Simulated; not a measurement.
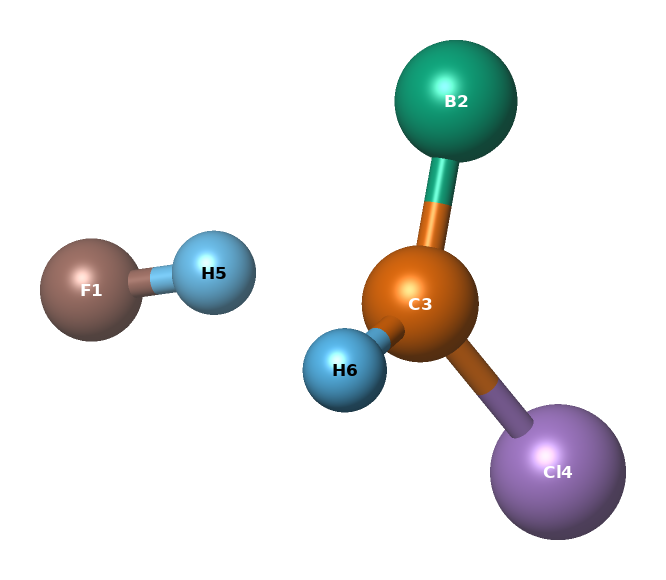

Numbered structure. The species has charge −1 and is a spin singlet. The geometry was computed by an optimisation with PBE-D4/def2-SVPD. No frequency run is at hand to confirm it as a minimum.

List the bonds and their lengths.

```json
{"bond": "F1–H5", "length (Å)": "1.004"}
{"bond": "B2–C3", "length (Å)": "1.472"}
{"bond": "C3–Cl4", "length (Å)": "1.805"}
{"bond": "C3–H6", "length (Å)": "1.106"}
```

A run of the calculation behind this (6 atoms in its input) took 60 s of wall time on 2 threads of Intel Xeon Platinum 8259CL. The host was shared, and the program was a development build.
